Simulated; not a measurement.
**Single-point calculation of La2Hf2O**

The run: single-point calculation of La2Hf2O (I4/mmm, 5 atoms in the cell). Method and program: DFT, PBE, plane waves, PAW, no spin polarisation.

The structure was made by a generator, so it may or may not be a known phase. The run did not end well. Figures and captions count atoms from 1; the log counts them from 0 in places.

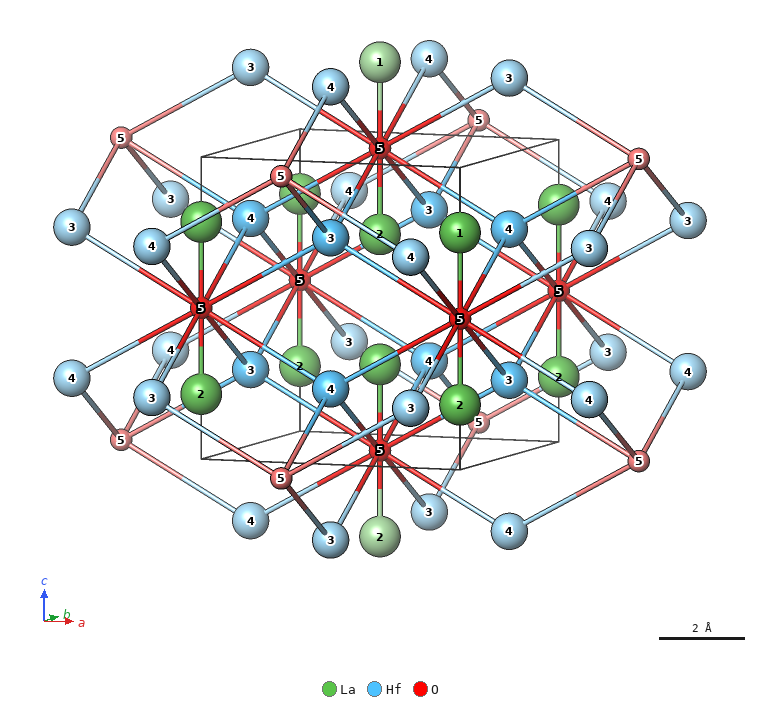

**Figure 1.** The structure as given in the input (ball-and-stick view of the cell 2 times as large as that of the calculation, set on its symmetry axes, seen slightly off an axis; neighbours outside the cell are drawn fainter; atoms are numbered from 1 in the order of the input). An atom can appear more than once, as a periodic image.

What the run reported

| quantity | value |
| --- | --- |
| outcome | not converged |
| space group (tolerance 0.01 Å) | I4/mmm (139) |
| hardware | 1 thread of Intel Xeon @ 2.60GHz (Ice Lake), 24 GiB of memory available, shared host |
| wall time | 17 s |
| peak memory | 0.65 GiB |

Diagnosis

A setting was made wrong on purpose: too few SCF iterations. The cap is below what the field needs. The run did not converge: “did not converge after 3 iterations: dr2 = 3.83e-3 (threshold 1.00e-7), under the density mixer `msr1`, which `scf.mixing.algorithm: auto` chose by the deck's other keys (type `scf.mixing.algorithm: msr1` to keep it) …” Its last values are not results.

Input file
```yaml
crystal:
  lattice:
    - [-3.2630452941, 3.2630452941, 3.5812577712]
    - [3.2630452941, -3.2630452941, 3.5812577712]
    - [3.2630452941, 3.2630452941, -3.5812577712]
  atoms:
    - { symbol: La, position: [0.784794319, 0.784794319, 0.0] }
    - { symbol: La, position: [0.215205681, 0.215205681, 0.0] }
    - { symbol: Hf, position: [0.75, 0.25, 0.5] }
    - { symbol: Hf, position: [0.25, 0.75, 0.5] }
    - { symbol: O, position: [0.5, 0.5, 0.0] }
basis:
  ecutwfc: 420
kpoints:
  mp_grid: { grid: [8, 8, 8] }
hamiltonian:
  xc: pbe
scf:
  occupations: { method: gaussian, width: 0.1 }
  max_iter: 3
output:
  forces: true
  eigenvalues: true
  stress: true
```

Command:
```bash
dft run input.yaml --threads 1 --pin off --max-ram 2560MiB --backend cpu --events-out ev --progress --plain --runs-dir out
```

The program's output
```
Engine: dft, x86_64-unknown-linux-gnu
Pseudopotentials: kind: paw
Pseudopotential: La, paw, valence charge 11, recommended cutoff 420 eV (normal), La.paw
Pseudopotential: Hf, paw, valence charge 26, recommended cutoff 420 eV (normal), Hf.paw
Pseudopotential: O, paw, valence charge 6, recommended cutoff 420 eV (normal), O.paw
Functional definition: PBE
  parameter kappa = 0.804
  parameter beta = 0.06672455060314922
  exchange = pbe_x(kappa = kappa, mu = beta*pi^2/3)
  correlation = pbe_c(beta = beta)
Crystal: 5 atoms, lattice volume = 152.525 Å³
Basis set: ecut = 420 eV, 2963 PW (Γ), exchange–correlation on 80×80×80 points (8 copies of the dense FFT grid, shifted against one another)
Bands: 48, of which v1, the nominal top of the filled ones, is band 40 counted from 1 (39 counted from 0)
Symmetry: 16 space group operations
Space group: I4/mmm (ITA 139), of the structure as read, at distance tolerance 5.3e-5 Å
k-points: 59 of 512
Non-local potential: La, projectors of the file, l = 0: 3, l = 1: 2, l = 2: 2, l = 3: 3
Non-local potential: Hf, projectors of the file, l = 0: 3, l = 1: 2, l = 2: 2, l = 3: 3
Non-local potential: O, projectors of the file, l = 0: 2, l = 1: 2, l = 2: 1
PAW form: soft (Blöchl's): semilocal exchange-correlation on the pseudo side does not see the compensation charge
PAW one-centre angular grid: La, 590 points (default); XC on 64 Gauss nodes
PAW one-centre angular grid: Hf, 590 points (default); XC on 64 Gauss nodes
PAW one-centre angular grid: O, 110 points (default); XC on 64 Gauss nodes
Initial density: superposition of atomic densities (neutral atoms: chi_scale 0, normalization atom), corrected by the library's trained network
Initial wavefunctions: pseudopotential atomic-orbital guess
Functional: x = pbe(κ = 0.804, μ = 0.2195149727645171), c = pbe(β = 0.06672455060314922)
SCF iter   1: F=—  HF=-44506.023552 eV  |F-HF|=—  |Δ(HF+E_count)|=         —  Δρ=7.08e-3  dr2=8.63e-2  ethr=1.77e-3  ⟨swp⟩=7.8  Hψ=29847  notcnv=0
preconditioner: auto → Kerker (q_TF=auto, 2.450 Å⁻¹)  [metal: Δε(μ)=0.011 eV  Ē_g=11.509 eV  σ=0.100 eV  W_gap=0.06  n_scr=42 (ndim 8)  ℏωp=23.3 eV  f_vac=0.000  D(μ)=8.38/eV (n_scr^D=78)]
SCF iter   2: F=—  HF=-44506.013761 eV  |F-HF|=—  |Δ(HF+E_count)|=   9.79e-3  Δρ=4.17e-3  dr2=3.48e-2  ethr=1.08e-4  ⟨swp⟩=6.2  Hψ=18243  notcnv=0
SCF iter   3: F=—  HF=-44506.010198 eV  |F-HF|=—  |Δ(HF+E_count)|=   3.56e-3  Δρ=1.18e-3  dr2=3.83e-3  ethr=4.36e-5  ⟨swp⟩=6.6  Hψ=19178  notcnv=0
Error: did not converge after 3 iterations: dr2 = 3.83e-3 (threshold 1.00e-7), under the density mixer `msr1`, which `scf.mixing.algorithm: auto` chose by the deck's other keys (type `scf.mixing.algorithm: msr1` to keep it); raise `scf.max_iter`, which need not help a stalled SCF, or adjust the mixing (`scf.mixing`) or, under a smearing, its width (`scf.occupations.width`, in either direction: another width is another result); this SCF holds its density and magnetisation to the symmetry operations that it keeps, and cannot end on a state that breaks one of them: if the state sought breaks one, re-run with `crystal.symmetry.detect: false`, without `crystal.symmetry.time_reversal: true`, on a non-collinear deck whose state breaks time reversal, with `crystal.symmetry.time_reversal: false` beside it (there exact exchange or a DFT+U term alone can polarise the run; a magnetic state wants starting moments), where the deck allows it (that run may end on another state, and need not converge either); this run sums exchange and correlation on more points than the dense box has (`basis.xc_grid`), where a deck that converges on the dense box may not converge: try another level (where the key is left out runs that use forces, runs that use the stress, dielectric runs by a finite field, finite-displacement phonons, runs of phonons.displacement_patterns under a GGA or a meta-GGA, phonons by method: dfpt, dielectric runs by the response, runs on support functions, runs on PAW files under a meta-GGA or a hybrid on one, runs at kind: all_electron or under a hybrid on a GGA, runs under a text's formulas of a gradient, and runs on PAW files that evaluate rPW86 or Becke's exchange or LYP's correlation can take a finer level, which can go by the root key accuracy; a number is taken as typed), or, where it is served, `1`, the dense box, on which forces and the stress change with where the atoms sit on the grid; a lower level also moves a field's Born charges, by the response (dielectric, § Limitations, in the input reference) or by a finite field; under a meta-GGA, try another mixer (`scf.mixing.algorithm: anderson` or `broyden`); mind that the stability of the state on which such a run converges can go unchecked at the default of `scf.lower_state_search`; see `basis.xc_grid`, Limitations — the other mixer that `auto` picks from is left to try (`scf.mixing.algorithm: broyden`); it can need more iterations, either can converge an SCF that the other leaves open, and the two can end on different states; the input reference at `scf.mixing.algorithm` says more, and from which start to try it
```
